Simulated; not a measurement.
CH$_{2}$ClFGa (charge −1)

Input

```
crystal:
  periodic: [false, false, false]
  atoms:
    - {symbol: C, position_ang: [0.405697, -0.511745, -0.318064]}
    - {symbol: Cl, position_ang: [1.801684, -1.604282, -0.910866]}
    - {symbol: F, position_ang: [-1.208814, 0.982770, 1.491064]}
    - {symbol: Ga, position_ang: [0.380298, -0.046181, 1.789724]}
    - {symbol: H, position_ang: [0.486351, 0.396928, -0.936386]}
    - {symbol: H, position_ang: [-0.509127, -1.040910, -0.630400]}
basis:
  gaussian: {orbitals: def2-TZVPD}
total_charge: -1
hamiltonian: {xc: pbe0}
output: {forces: true, orbitals: {seedname: orbitals}}
```

Command:

```sh
dft run input.yaml --threads 2 --pin off --max-ram 4350MiB --events-out events.jsonl --progress --plain --runs-dir runs
```

Geometry: B3LYP-D3(BJ)/def2-SVPD.

Method: isolated molecule in a Gaussian basis; Kohn-Sham density functional theory, functional PBE0.

**What will maps of the electron density and electron localisation function show?**

C–Cl (1.87 Å): ρ is about 1.1 e/Å³ halfway; the ELF peaks at about 0.85 between the atoms: localised, covalent bonding.
Ga–F (1.92 Å): ρ is about 0.6 e/Å³ halfway; the ELF peaks at about 0.85 in the valence shell of F, 0.5 Å from its nucleus, and is about 0.15 at the midpoint.
C–Ga (2.16 Å): ρ is about 0.56 e/Å³ halfway; the ELF peaks at about 0.95 in the valence shell of C, 0.7 Å from its nucleus, and is about 0.60 at the midpoint.

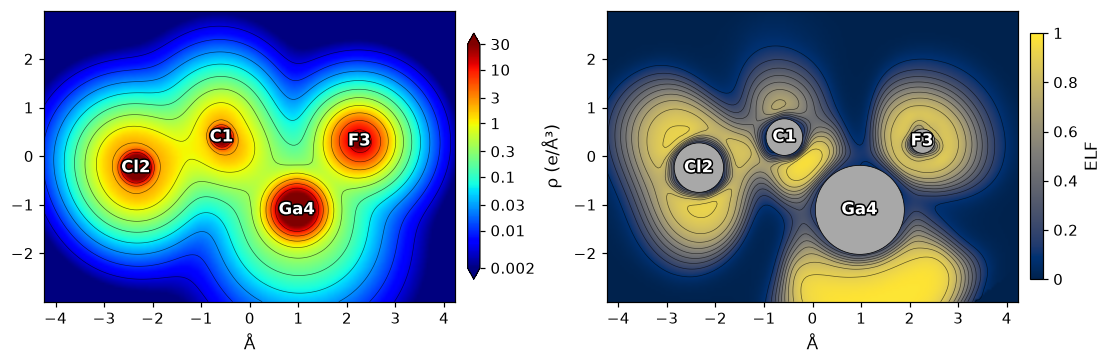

Computed electron density and electron localisation function on the plane of atoms Cl2, C1 and Ga4, in this order. Grey discs cover the atomic cores in the ELF map. 

Cost: the run behind this (6 atoms in its input) took 6.6 s of wall time on 2 threads of Arm Neoverse V2. The host was shared, so the time is rough. The program was a development build.
